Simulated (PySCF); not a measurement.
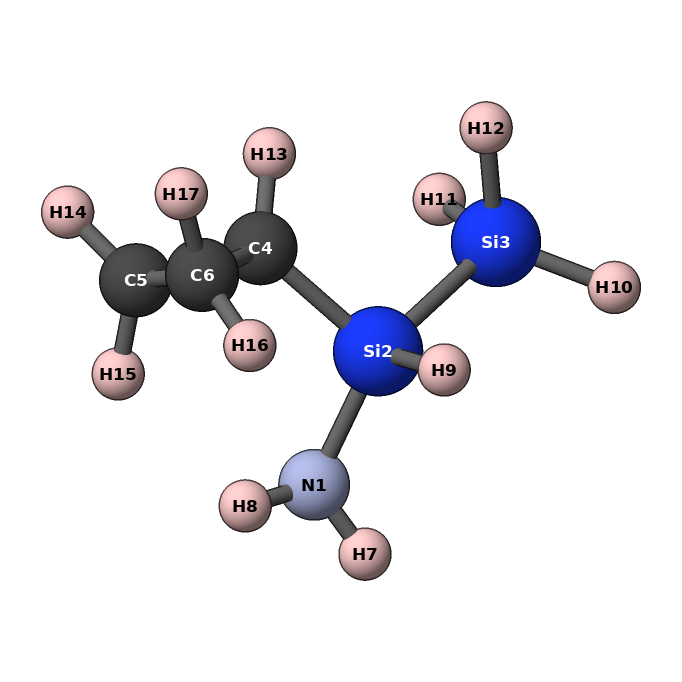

Geometry: a frame of a GFN2-xTB molecular-dynamics simulation, not a minimum. Properties computed with GIAO PBE0/pcSseg-1 NMR shielding, non-relativistic, gas phase (PySCF 2.14.0). Principal shieldings σ11 ≤ σ22 ≤ σ33, span Ω = σ33 − σ11, skew κ = 3(σiso − σ22)/Ω.

Give the shielding tensors of the N atoms.

| atom | σ11 | σ22 | σ33 | σiso | Ω | κ |
| --- | --- | --- | --- | --- | --- | --- |
| N1 | 244.0 | 256.7 | 288.1 | 262.9 | 44.1 | 0.42 |

Shieldings and span in ppm.

Time and hardware: the PBE0/pcSseg-1 NMR shielding run behind this (17 atoms in its input) needed 20 s (wall time) on one thread (processor not recorded).
